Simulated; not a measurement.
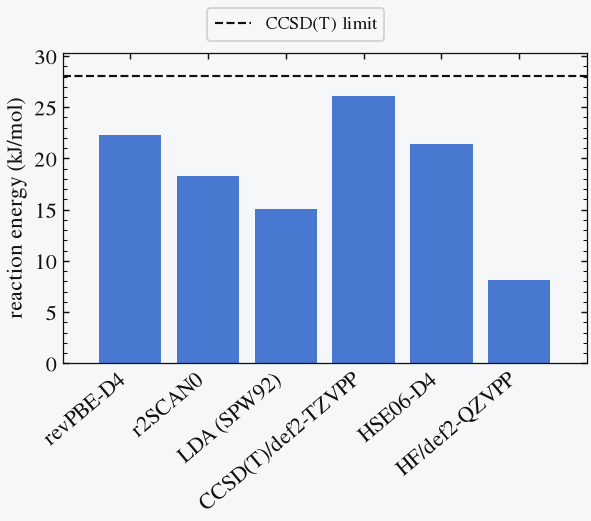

Electronic reaction energy of InSi₂NH₈ ([SiH3][N]([SiH3])[InH2]) + NH₃ (N) → InNH₄ ([NH2][InH2]) + Si₂NH₇ ([SiH3]N[SiH3]) (SMILES in brackets) at several levels (functionals in def2-TZVPP unless a basis is named), isolated molecules at PBE0-D4 triple-zeta geometries, minima by their frequencies, no zero-point or thermal terms. The line is frozen-core CCSD(T) at the basis limit (MP2 extrapolated from triple and quadruple zeta, plus CCSD(T) less MP2 in a smaller set). No dispersion term is added to r2SCAN0. The distance of CCSD(T)/def2-TZVPP to the limit includes basis error. Core potentials past Kr.

Which level comes closest to the line (CCSD(T) limit), and which misses most?

Closest CCSD(T)/def2-TZVPP (26.1 kJ/mol), against 28.0 kJ/mol; farthest HF/def2-QZVPP (8.2 kJ/mol).

What do zero-point energy and temperature add?

Zero-point change −0.3 kJ/mol; at 298.15 K and 1 bar the CCSD(T) limit plus thermal terms gives an enthalpy of reaction of 25.7 and a free energy of 18.9 kJ/mol (harmonic PBE0-D4 modes, ideal gas).

Known limits of this run: outer-core shells are correlated without core-valence functions, which makes the correlated values less sure; spin-orbit coupling is left out, and with In it can shift these values.
